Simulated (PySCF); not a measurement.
# C2Cl2O2 (oxalyl chloride) at 6 levels

Aim: a comparison of 6 runs (HF/STO-3G, B2PLYP/cc-pVDZ, B3LYP/6-31G*, BHLYP/cc-pVDZ, M06-2X/cc-pVDZ, M06-L/cc-pVDZ) of C2Cl2O2 (oxalyl chloride). The job is set up through a Python script.

The calculation is run with PySCF 2.14.0.

2 further runs of the same task are left out: 2 set aside as unsound or not needed.

### 1 The structure to begin with

The species is C2Cl2O2 (6 atoms), meant as a singlet with charge 0. SMILES: `O=C(Cl)C(=O)Cl`. The shape is that of a GFN2-xTB optimisation. This is one conformer, not always the lowest.

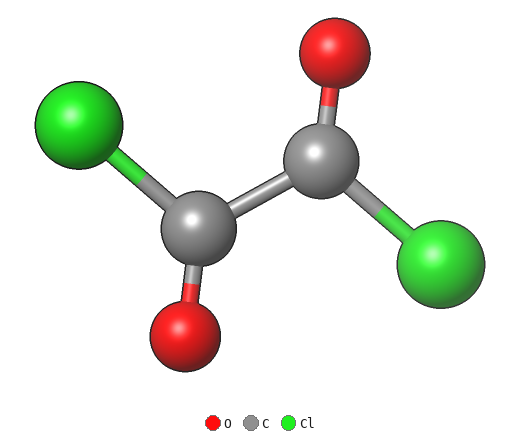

The structure, seen from a chosen angle (oxygen red, carbon grey, chlorine green).

### 2 The energy at HF/STO-3G (run 1)

Input file geometry.xyz:

```xyz
6

O     -0.670180     0.059580    -1.613040
C     -0.362030    -0.380690    -0.557540
Cl    -0.684020    -2.010680    -0.068200
C      0.363500     0.380170     0.556770
O      0.683120    -0.063730     1.607450
Cl     0.669620     2.015350     0.074560
```

Input file job.py:

```python
# oxalyl chloride
from pyscf import gto

mol = gto.Mole()
mol.atom = 'geometry.xyz'
mol.charge = 0
mol.max_memory = 1860
mol.basis = 'sto-3g'
mol.verbose = 3
mol.build()

calc0 = mol.RHF()
calc0.conv_tol = 1e-10
calc0.kernel()
if not calc0.converged:
    calc0 = calc0.newton().run(calc0.mo_coeff, calc0.mo_occ)

e_final = calc0.e_tot
print('E(%s) = %.9f' % ('HF', e_final))
```

Run with:

```
$ OMP_NUM_THREADS=1 python job.py
```

Log:

```text
converged SCF energy = -1131.59772779893
E(HF) = -1131.597727799
```

It took 3.6 s on 1 thread of AMD EPYC (Zen 3), shared host; peak memory 0.12 GiB.

### 3 The energy at B2PLYP/cc-pVDZ (run 2)

Input file input.py:

```python
# oxalyl chloride
from pyscf import gto, dft, mp

molecule = gto.M(
    atom='''
O     -0.670180     0.059580    -1.613040
C     -0.362030    -0.380690    -0.557540
Cl    -0.684020    -2.010680    -0.068200
C      0.363500     0.380170     0.556770
O      0.683120    -0.063730     1.607450
Cl     0.669620     2.015350     0.074560
''',
    basis='cc-pvdz',
    verbose=4,
    max_memory=1860,
)

mf = dft.RKS(molecule)
mf.xc = '0.53*HF + 0.47*B88, 0.73*LYP'
mf.grids.level = 5
mf.conv_tol = 1e-10
mf.kernel()
if not mf.converged:
    mf = mf.newton().run(mf.mo_coeff, mf.mo_occ)

pt = mp.MP2(mf, frozen=14).run()
e_final = mf.e_tot + 0.27 * pt.e_corr
print('PT2 part  %.8f' % (0.27 * pt.e_corr))
print('E = %.10f Eh' % e_final)
```

Run with:

```
$ OMP_NUM_THREADS=1 python input.py
```

Log:

```text
PySCF version 2.14.0

[... 78 lines left out ...]
converged SCF energy = -1146.28730183344
[... 1 line left out ...]
******** <class 'pyscf.mp.mp2.RMP2'> ********
nocc = 17, nmo = 78
frozen orbitals 14
E(RMP2) = -1147.39393897336  E_corr = -1.1066371399243
E(SCS-RMP2) = -1147.3455022807  E_corr = -1.05820044726518
E_corr(same-spin) = -0.311266293050743
E_corr(oppo-spin) = -0.795370846873552
PT2 part  -0.29879203
E = -1146.5860938612 Eh
```

Run time: 49 s. Hardware: 1 thread of AMD EPYC (Zen 3), shared host; peak memory 0.48 GiB.

Runs 3 to 5 aren't shown in full; the table further down has their settings and results.

### 4 A single-point energy at M06-L/cc-pVDZ (run 6)

Input file input.xyz:

```xyz
6
C2Cl2O2
O     -0.670180     0.059580    -1.613040
C     -0.362030    -0.380690    -0.557540
Cl    -0.684020    -2.010680    -0.068200
C      0.363500     0.380170     0.556770
O      0.683120    -0.063730     1.607450
Cl     0.669620     2.015350     0.074560
```

Input file run.py:

```python
# oxalyl chloride
from pyscf import gto, dft

molecule = gto.M(
    atom='input.xyz',
    max_memory=1860,
    basis='cc-pvdz',
    spin=0,
    verbose=3,
)

myscf = dft.RKS(molecule)
myscf.xc = 'm06-l'
myscf.grids.level = 5
myscf.conv_tol = 1e-10
myscf.kernel()
if not myscf.converged:
    myscf = myscf.newton().run(myscf.mo_coeff, myscf.mo_occ)

e_tot = myscf.e_tot
print(f'total energy: {e_tot:.8f} hartree')
```

Run with:

```
$ OMP_NUM_THREADS=1 python run.py
```

Log:

```text
converged SCF energy = -1147.05382087923
total energy: -1147.05382088 hartree
```

It took 56 s on 1 thread of AMD EPYC (Zen 3), shared host; peak memory 0.48 GiB.

### 5 Overview of the runs

| run | level | frozen core orbitals | integration grid | energy (Eh) | dipole moment (D) | HOMO energy (eV) | LUMO energy (eV) | wall time |
| --- | --- | --- | --- | --- | --- | --- | --- | --- |
| 1 | HF/STO-3G | – | – | -1131.597728 | 0.00 | -10.40 | 3.84 | 3.6 s |
| 2 | B2PLYP/cc-pVDZ | 14 | 5 | -1146.586094 | 0.01 | -10.24 | -1.88 | 49 s |
| 3 | B3LYP/6-31G* (spherical functions) | – | 5 | -1147.021435 | 0.01 | -8.49 | -3.59 | 46 s |
| 4 | BHLYP/cc-pVDZ | – | 5 | -1146.947015 | 0.01 | -10.29 | -2.25 | 44 s |
| 5 | M06-2X/cc-pVDZ | – | 5 | -1146.958388 | 0.01 | -10.25 | -2.34 | 79 s |
| 6 | M06-L/cc-pVDZ | – | 5 | -1147.053821 | 0.01 | -7.68 | -4.26 | 56 s |

### 6 Outcome

```
            quantity           value
 run 6: total energy  -1147.05382 Eh
run 6: dipole moment          0.01 D
  run 6: HOMO energy        -7.68 eV
  run 6: LUMO energy        -4.26 eV
run 6: HOMO–LUMO gap         3.42 eV
```

The HOMO–LUMO gap runs from 3.42 eV (M06-L/cc-pVDZ) to 14.24 eV (HF/STO-3G). The two ends differ in method and basis. Totals of different functionals can't be ranked against each other. In run 1 the basis is minimal, so the values are rough. All runs together took 4.6 min, the longest 79 s.
